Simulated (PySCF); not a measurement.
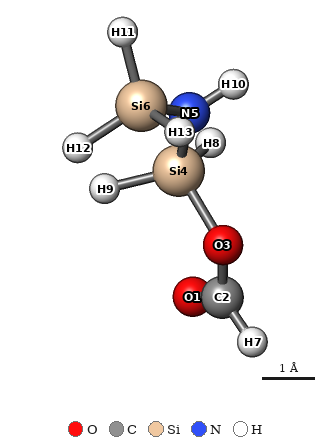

Fig. 1: The input geometry of run A (ball-and-stick view, seen at an oblique angle; atoms are numbered from 1 in the order of the input).

# CH₇NO₂Si₂: one change and its effect

System: CH₇NO₂Si₂, SMILES O=CO[SiH2]N[SiH3].
Method of run A: TDDFT HF/def2-SVPD, vertical, gas phase, core orbitals frozen in the response (PySCF 2.14.0).

The geometry comes from this level: PBE0-D3(BJ)/def2-SVP. Text and figures count atoms from 1; the logs count them from 0 in places.

Input file, run A:
```
{"job": {"kind": "uv", "xc": "HF", "basis": "def2-SVPD", "ip": true}, "charge": 0, "multiplicity": 1}
O      3.310354    -0.179159    -0.361210
C      2.770135     0.488534     0.478285
O      1.460754     0.677003     0.557212
Si     0.446825    -0.088203    -0.617416
N     -1.179228     0.342385    -0.258994
Si    -2.279100    -0.423961     0.862740
H      3.308256     1.026491     1.287737
H      0.825393     0.450773    -1.947287
H      0.609932    -1.554372    -0.470742
H     -1.488311     1.232589    -0.642354
H     -3.616174    -0.632793     0.228242
H     -1.675698    -1.738813     1.224858
H     -2.487562     0.382488     2.104998
```

The first line tells a small driver script what to run in PySCF; the rest is the geometry in Å.

Command:
```bash
OMP_NUM_THREADS=1 python <driver script> task.json out
```

Hardware: 1 CPU thread, shared host.

Output (run A):
```
final grid: 106072 points
cycle   1  E = -823.5711505956  dE =  6.520e-01  |g| = 8.225e-01  |ddm| = 4.495e+00
cycle   2  E = -823.6811032214  dE = -1.100e-01  |g| = 5.382e-01  |ddm| = 1.564e+00
cycle   3  E = -823.7334091986  dE = -5.231e-02  |g| = 7.791e-02  |ddm| = 7.112e-01
cycle   4  E = -823.7354619755  dE = -2.053e-03  |g| = 3.548e-02  |ddm| = 1.975e-01
cycle   5  E = -823.7357853336  dE = -3.234e-04  |g| = 8.737e-03  |ddm| = 6.732e-02
cycle   6  E = -823.7358318756  dE = -4.654e-05  |g| = 4.268e-03  |ddm| = 2.473e-02
cycle   7  E = -823.7358453886  dE = -1.351e-05  |g| = 1.462e-03  |ddm| = 1.321e-02
cycle   8  E = -823.7358469938  dE = -1.605e-06  |g| = 3.941e-04  |ddm| = 4.700e-03
cycle   9  E = -823.7358470876  dE = -9.380e-08  |g| = 1.181e-04  |ddm| = 1.161e-03
cycle  10  E = -823.7358470933  dE = -5.710e-09  |g| = 3.721e-05  |ddm| = 2.840e-04
cycle  11  E = -823.7358470940  dE = -6.241e-10  |g| = 9.866e-06  |ddm| = 1.146e-04
converged SCF energy = -823.7358470940

Static polarisability (au): isotropic 71.052, principal 62.250 67.136 83.772

Singlet excitations
state   eV       nm        f      main configurations
  1   6.5191    190.2   0.00151   H-2->L+6 0.32, H-2->L+4 0.12, H-2->L+8 0.11
  2   7.8776    157.4   0.00564   H->L 0.52, H->L+2 0.23
  3   9.0589    136.9   0.01903   H->L+1 0.17, H->L+4 0.16, H->L 0.15
  4   9.2599    133.9   0.15870   H-1->L+6 0.15, H-4->L+6 0.09
  5   9.3053    133.2   0.00134   H->L+5 0.42, H->L+1 0.13, H->L+3 0.08
  6   9.4394    131.3   0.06012   H->L+3 0.31, H->L+4 0.20, H->L+1 0.18
  7   9.6160    128.9   0.06105   H->L+7 0.18, H->L+5 0.12, H->L+3 0.10
  8   9.7095    127.7   0.02503   H-1->L 0.16, H-3->L+2 0.08, H-3->L 0.08
  9   9.7691    126.9   0.00933   H-7->L+6 0.11, H-6->L+6 0.08
 10   9.9167    125.0   0.05656   H-1->L+3 0.12

Triplet excitations (Tamm-Dancoff, eV): 5.9950 6.1173 7.3282 8.3910
Vertical ionisation energy (delta-SCF) = 9.1298 eV
```

The input of run B differs as follows (lines with − go, lines with + come):
```diff
-"xc": "HF"
+"xc": "LDA"
```

What does this change do to the results?

The total energies belong to different methods, so their difference says nothing on which is more stable or more accurate. The HOMO goes from −11.39 to −6.69 eV. The LUMO goes from 2.18 to −1.71 eV. The dipole moment goes from 2.65 to 2.54 D. The lowest excitation goes from 6.52 to 5.06 eV. The strongest computed line goes from 9.26 to 6.67 eV (the strongest in each run, whichever transition that is). The method changes from HF to LDA. Exact exchange removes part of the self-interaction error of semilocal functionals, which pushes filled and empty levels apart. The SCF takes 15 iterations against 11.

Output (run B):
```
coarse grid: 11912 points
cycle   1  E = -821.7021780794  dE =  6.327e-01  |g| = 1.025e+00  |ddm| = 4.894e+00
cycle   2  E = -820.6754853764  dE =  1.027e+00  |g| = 2.419e+00  |ddm| = 3.928e+00
cycle   3  E = -821.8636230070  dE = -1.188e+00  |g| = 4.770e-01  |ddm| = 3.128e+00
cycle   4  E = -821.9026167589  dE = -3.899e-02  |g| = 1.854e-01  |ddm| = 4.849e-01
cycle   5  E = -821.9090669177  dE = -6.450e-03  |g| = 2.902e-02  |ddm| = 1.998e-01
cycle   6  E = -821.9092786690  dE = -2.118e-04  |g| = 1.039e-02  |ddm| = 5.365e-02
cycle   7  E = -821.9093025374  dE = -2.387e-05  |g| = 3.867e-03  |ddm| = 1.412e-02
cycle   8  E = -821.9093058746  dE = -3.337e-06  |g| = 1.277e-03  |ddm| = 5.260e-03
final grid: 106072 points
cycle   9  E = -822.0328391808  dE = -2.179e-05  |g| = 2.373e-03  |ddm| = 6.083e-02
cycle  10  E = -822.0328362963  dE =  2.884e-06  |g| = 4.532e-03  |ddm| = 7.868e-03
cycle  11  E = -822.0328402370  dE = -3.941e-06  |g| = 1.035e-03  |ddm| = 4.489e-03
cycle  12  E = -822.0328403748  dE = -1.378e-07  |g| = 6.567e-04  |ddm| = 1.422e-03
cycle  13  E = -822.0328404563  dE = -8.154e-08  |g| = 1.399e-04  |ddm| = 6.267e-04
cycle  14  E = -822.0328404605  dE = -4.181e-09  |g| = 2.529e-05  |ddm| = 1.512e-04
cycle  15  E = -822.0328404606  dE = -1.596e-10  |g| = 7.406e-06  |ddm| = 4.359e-05
converged SCF energy = -822.0328404606

Static polarisability (au): isotropic 84.748, principal 70.691 78.534 105.019

Singlet excitations
state   eV       nm        f      main configurations
  1   5.0595    245.1   0.00091   H->L 0.95
  2   5.5851    222.0   0.00047   H->L+1 0.98
  3   5.6340    220.1   0.00056   H-1->L 0.95
  4   6.0620    204.5   0.00333   H-1->L+1 0.98
  5   6.4524    192.2   0.02963   H->L+2 0.86
  6   6.6334    186.9   0.01632   H-2->L 0.38, H->L+3 0.31, H-3->L 0.21
  7   6.6658    186.0   0.04608   H->L+3 0.65, H-3->L 0.13, H-2->L 0.13
  8   6.8369    181.3   0.00188   H-2->L+1 0.85
  9   6.8532    180.9   0.02656   H-3->L 0.34, H-1->L+2 0.24, H-2->L+1 0.14
 10   6.8712    180.4   0.00200   H->L+4 0.83

Triplet excitations (Tamm-Dancoff, eV): 4.8433 5.3471 5.4329 5.9234
Vertical ionisation energy (delta-SCF) = 9.3583 eV
```

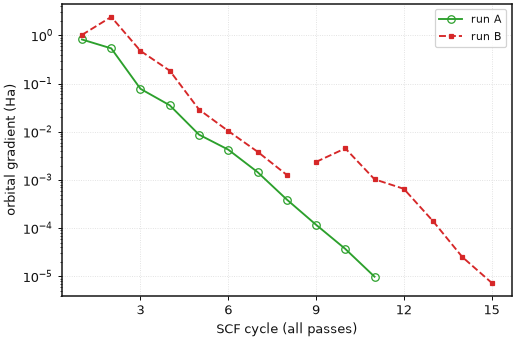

Fig. 2: Convergence of the two runs: orbital gradient against the SCF cycle. A break in a curve parts two SCF passes (coarse and final grid). Run A takes 11 cycles in all, and run B takes 15.

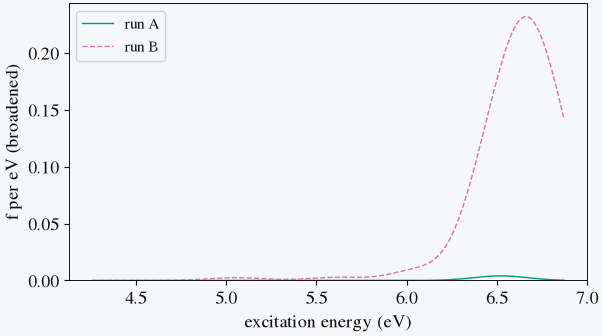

Fig. 3: Absorption of the two runs from their computed states, each broadened by a Gaussian of 0.35 eV full width; the range ends where the shorter list of states ends.

The two runs side by side:

```tsv
quantity	run A	run B
outcome	converged	converged
total energy (hartree)	−823.735847	−822.032840
HOMO (eV)	−11.39	−6.69
LUMO (eV)	2.18	−1.71
dipole moment (D)	2.65	2.54
lowest excitation (eV)	6.52	5.06
SCF iterations	11	15
strongest computed line (eV)	9.26	6.67
basis functions	190	190
wall time (shared host)	27 s	3.4 min
```

For run B: Checks after the run noted: ea_vertical: SCF of the ion did not converge.

Hardware used for the timed runs behind this: one thread of Arm Neoverse N1. The machines were shared with other jobs.
